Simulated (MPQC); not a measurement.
**One shape, several levels: PN (phosphorus nitride)**

Wanted: a comparison of 6 runs (HF/STO-3G, HF/3-21G, HF/def2-SVP, B3LYP/6-31G*, BP86/6-311G**, BLYP/pcseg-2) of PN (phosphorus nitride). 

The calculation is run with MPQC 2.3.1.

9 further runs of the same task are left out: 6 that didn't finish, 3 set aside as unsound or not needed.

### Step 1. The molecule

PN: 2 atoms, total charge 0, spin state singlet. SMILES: `N#P`. Geometry: the measured bond length.

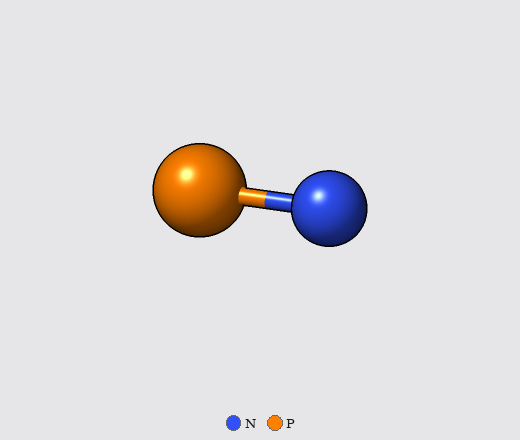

Viewed from a chosen angle; nitrogen blue, phosphorus orange.

### Step 2. Energy and forces at HF/STO-3G (run 1)

Contents of run.in:

```
% NP
molecule<Molecule>: (
  symmetry = c1
  unit = angstrom
  { atoms geometry } = {
    N  [ 0.000000     0.000000     0.000000 ]
    P  [ 0.000000     0.000000     1.490866 ]
  }
)
basis<GaussianBasisSet>: (
  name = "STO-3G"
  molecule = $:molecule
  basisdir = "."
  puream = yes
)
mpqc: (
  checkpoint = no
  savestate = no
  restart = no
  do_energy = yes
  do_gradient = yes
  optimize = no
  mole<CLHF>: (
    molecule = $:molecule
    basis = $:basis
    total_charge = 0
    memory = 1000000000
    print_evals = yes
    print_npa = yes
    maxiter = 120
    value_accuracy = 1e-08
    guess_wavefunction<CLHF>: (
      molecule = $:molecule
      total_charge = 0
      memory = 1000000000
      value_accuracy = 1e-3
      basis<GaussianBasisSet>: (
        name = "STO-3G"
        molecule = $:molecule
      )
    )
  )
)
```

The basis set STO-3G is read from a file made from the Basis Set Exchange's data (not shown).

Launch:

```sh
mpqc run.in > run.out
```

What it wrote:

```text
MPQC: Massively Parallel Quantum Chemistry
[...]
      CLSCF::init: total charge = 0
[...]
      nbasis = 14
[...]
      iter     1 energy = -390.2915343098 delta = 6.29936e-01
[...]
  LUMO is    12   A =   0.258011
  total scf energy = -390.5917354624
[...]
Value of the MolecularEnergy: -390.5917354624
  Gradient of the MolecularEnergy:
      1    0.0000000000
      2    0.0000000000
      3   -0.0583396946
      4   -0.0000000000
      5   -0.0000000000
      6    0.0583396946
  Function Parameters:
    value_accuracy    = 8.368817e-09 (1.000000e-08) (computed)
    gradient_accuracy = 8.368817e-07 (1.000000e-06) (computed)
    hessian_accuracy  = 0.000000e+00 (1.000000e-04)
[...]
      symmetry = c1
[...]
```

It took 0.1 s on 1 thread of Arm Neoverse V2, shared host.

### Step 3. Energy and gradient at HF/3-21G (run 2)

Contents of input.in:

```
% NP
molecule<Molecule>: (
  symmetry = c1
  unit = angstrom
  { atoms geometry } = {
    N  [ 0.000000     0.000000     0.000000 ]
    P  [ 0.000000     0.000000     1.490866 ]
  }
)
basis<GaussianBasisSet>: (
  name = "3-21G"
  molecule = $:molecule
  basisdir = "."
  puream = yes
)
mpqc: (
  checkpoint = no
  savestate = no
  restart = no
  do_energy = yes
  do_gradient = yes
  optimize = no
  mole<CLHF>: (
    molecule = $:molecule
    basis = $:basis
    total_charge = 0
    memory = 1000000000
    print_evals = yes
    print_npa = yes
    maxiter = 120
    value_accuracy = 1e-08
    guess_wavefunction<ExtendedHuckelWfn>: (
      molecule = $:molecule
      total_charge = 0
      multiplicity = 1
      basis<GaussianBasisSet>: (
        name = "STO-3G"
        molecule = $:molecule
      )
    )
  )
)
```

The basis set 3-21G is read from a file made from the Basis Set Exchange's data (not shown).

Launch:

```sh
mpqc -o input.out input.in
```

What it wrote:

```text
MPQC: Massively Parallel Quantum Chemistry
[...]
  CLSCF::init: total charge = 0
[...]
  nbasis = 22
[...]
  iter     1 energy = -348.1898972693 delta = 3.15568e-01
[...]
  LUMO is    12   A =   0.068193
  total scf energy = -393.0824596422
[...]
Value of the MolecularEnergy: -393.0824596422
  Gradient of the MolecularEnergy:
      1    0.0000000000
      2    0.0000000000
      3    0.0302741979
      4   -0.0000000000
      5   -0.0000000000
      6   -0.0302741979
  Function Parameters:
    value_accuracy    = 7.743379e-09 (1.000000e-08) (computed)
    gradient_accuracy = 7.743379e-07 (1.000000e-06) (computed)
    hessian_accuracy  = 0.000000e+00 (1.000000e-04)
[...]
      symmetry = c1
[...]
```

It took 0.12 s on 1 thread of Arm Neoverse V2, shared host.

Runs 3 to 4 aren't shown in full; the table further down has their settings and results.

### Step 4. Energy and forces at BP86/6-311G(d,p) (run 5)

Contents of mol.in:

```
% emacs should use -*- KeyVal -*- mode
molecule<Molecule>: (
    symmetry = c1
    unit = bohr
    { atoms geometry } = {
        N  [ 0.00000000   0.00000000   0.00000000 ]
        P  [ 0.00000000   0.00000000   2.81732843 ]
    }
)
basis<GaussianBasisSet>: (
    name = "6-311G**"
    molecule = $:molecule
    basisdir = "."
    puream = yes
)
mpqc: (
    checkpoint = no
    savestate = no
    restart = no
    do_energy = yes
    do_gradient = yes
    optimize = no
    mole<CLKS>: (
        molecule = $:molecule
        basis = $:basis
        total_charge = 0
        memory = 1000000000
        print_evals = yes
        print_npa = yes
        maxiter = 120
        value_accuracy = 1e-08
        functional<StdDenFunctional>: ( name = "BP86" )
        integrator<RadialAngularIntegrator>: ( grid = xfine )
        guess_wavefunction<CLHF>: (
            molecule = $:molecule
            total_charge = 0
            memory = 1000000000
            value_accuracy = 1e-3
            basis<GaussianBasisSet>: (
                name = "3-21G"
                molecule = $:molecule
            )
        )
    )
)
```

The basis set 6-311G** is read from a file made from the Basis Set Exchange's data (not shown).

Launch:

```sh
mpqc mol.in > mol.out
```

What it wrote:

```text
MPQC: Massively Parallel Quantum Chemistry
[...]
      CLSCF::init: total charge = 0
[...]
      nbasis = 22
[...]
      iter     1 energy = -392.0770673033 delta = 3.44953e-01
[...]
  Integrated electron density error = 0.000163971648
  iter     1 energy = -395.8473450009 delta = 1.26218e-01
  Integrated electron density error = 0.000031209763
  iter     2 energy = -396.0898422949 delta = 2.24040e-02
[...]
  Integrated electron density error = -0.000000046466
  iter    16 energy = -396.1236529746 delta = 1.55567e-06
  Integrated electron density error = -0.000000046465
  iter    17 energy = -396.1236529746 delta = 1.37550e-07
  Integrated electron density error = -0.000000046466
  iter    18 energy = -396.1236529746 delta = 4.47046e-08
[...]
  LUMO is    12   A =  -0.118052
  total scf energy = -396.1236529746
[...]
  Integrated electron density error = -0.000000048097
  Total Gradient:
[...]
Value of the MolecularEnergy: -396.1236529746
  Gradient of the MolecularEnergy:
      1    0.0000000000
      2    0.0000000000
      3    0.0198973819
      4   -0.0000000000
      5   -0.0000000000
      6   -0.0198973819
  Closed Shell Kohn-Sham (CLKS) Parameters:
    Function Parameters:
      value_accuracy    = 7.056551e-09 (1.000000e-08) (computed)
      gradient_accuracy = 7.056551e-07 (1.000000e-06) (computed)
      hessian_accuracy  = 0.000000e+00 (1.000000e-04)
[...]
        symmetry = c1
[...]
```

Run time: 6.3 s. Hardware: 1 thread of Arm Neoverse V2, shared host.

### Step 5. Energy and gradient at BLYP/pcseg-2 (run 6)

Contents of mol.in:

```
% NP
molecule<Molecule>: (
  symmetry = c1
  unit = bohr
  { atoms geometry } = {
    N  [ 0.00000000     0.00000000     0.00000000 ]
    P  [ 0.00000000     0.00000000     2.81732843 ]
  }
)
basis<GaussianBasisSet>: (
  name = "pcseg-2"
  molecule = $:molecule
  basisdir = "."
  puream = yes
)
mpqc: (
  checkpoint = no
  savestate = no
  restart = no
  do_energy = yes
  do_gradient = yes
  optimize = no
  mole<CLKS>: (
    molecule = $:molecule
    basis = $:basis
    total_charge = 0
    memory = 1000000000
    print_evals = yes
    print_npa = yes
    maxiter = 120
    value_accuracy = 1e-08
    functional<StdDenFunctional>: ( name = "BLYP" )
    integrator<RadialAngularIntegrator>: ( grid = xfine )
    guess_wavefunction<CLHF>: (
      molecule = $:molecule
      total_charge = 0
      memory = 1000000000
      value_accuracy = 1e-3
      basis<GaussianBasisSet>: (
        name = "STO-3G"
        molecule = $:molecule
      )
    )
  )
)
```

The basis set pcseg-2 is read from a file made from the Basis Set Exchange's data (not shown).

Launch:

```sh
mpqc mol.in > mol.out
```

What it wrote:

```text
MPQC: Massively Parallel Quantum Chemistry
[...]
      CLSCF::init: total charge = 0
[...]
      nbasis = 14
[...]
      iter     1 energy = -390.2915342446 delta = 6.29936e-01
[...]
  Integrated electron density error = 0.000440020585
  iter     1 energy = -395.7476354105 delta = 1.23665e-01
  Integrated electron density error = -0.000032400484
  iter     2 energy = -396.0630292930 delta = 3.64306e-02
[...]
  Integrated electron density error = -0.000000122170
  iter    11 energy = -396.1119581077 delta = 8.29720e-07
  Integrated electron density error = -0.000000122170
  iter    12 energy = -396.1119581077 delta = 9.63909e-08
  Integrated electron density error = -0.000000122169
  iter    13 energy = -396.1119581077 delta = 3.62641e-08
[...]
  LUMO is    12   A =  -0.117013
  total scf energy = -396.1119581077
[...]
  Integrated electron density error = -0.000000124889
  Total Gradient:
[...]
Value of the MolecularEnergy: -396.1119581077
  Gradient of the MolecularEnergy:
      1   -0.0000000000
      2   -0.0000000000
      3    0.0136296967
      4    0.0000000000
      5    0.0000000000
      6   -0.0136296967
  Closed Shell Kohn-Sham (CLKS) Parameters:
    Function Parameters:
      value_accuracy    = 2.552951e-09 (1.000000e-08) (computed)
      gradient_accuracy = 2.552951e-07 (1.000000e-06) (computed)
      hessian_accuracy  = 0.000000e+00 (1.000000e-04)
[...]
        symmetry = c1
[...]
```

It took 11 s on 1 thread of Arm Neoverse V2, shared host; peak memory 0.31 GiB.

### Step 6. The series

```
run                               level  starting guess  integration grid  energy (Eh)  HOMO energy (eV)  LUMO energy (eV)  HOMO–LUMO gap (eV)  wall time
  1                           HF/STO-3G          STO-3G                 –  -390.591735             -8.72              7.02               15.74      0.1 s
  2                            HF/3-21G   huckel STO-3G                 –  -393.082460            -12.18              1.86               14.03     0.12 s
  3                         HF/def2-SVP           3-21G                 –  -394.984325            -12.03              1.71               13.75     0.22 s
  4  B3LYP/6-31G* (spherical functions)          STO-3G             xfine  -396.057576             -8.85             -2.25                6.59      2.9 s
  5                       BP86/6-311G**           3-21G             xfine  -396.123653             -7.74             -3.21                4.53      6.3 s
  6                        BLYP/pcseg-2          STO-3G             xfine  -396.111958             -7.58             -3.18                4.40       11 s
```

### Step 7. Results

| quantity | value |
| --- | --- |
| run 6: total energy | -396.11196 Eh |
| run 6: HOMO energy | -7.58 eV |
| run 6: LUMO energy | -3.18 eV |
| run 6: HOMO–LUMO gap | 4.40 eV |
| run 6: largest force on an atom | 0.701 eV/Å |

**Reading.** The HOMO–LUMO gap runs from 4.40 eV (BLYP/pcseg-2) to 15.74 eV (HF/STO-3G). The two ends differ in method and basis. Totals of different functionals can't be ranked against each other. In run 1 the basis is minimal, so the values are rough. All runs together took 20 s, the longest 11 s.
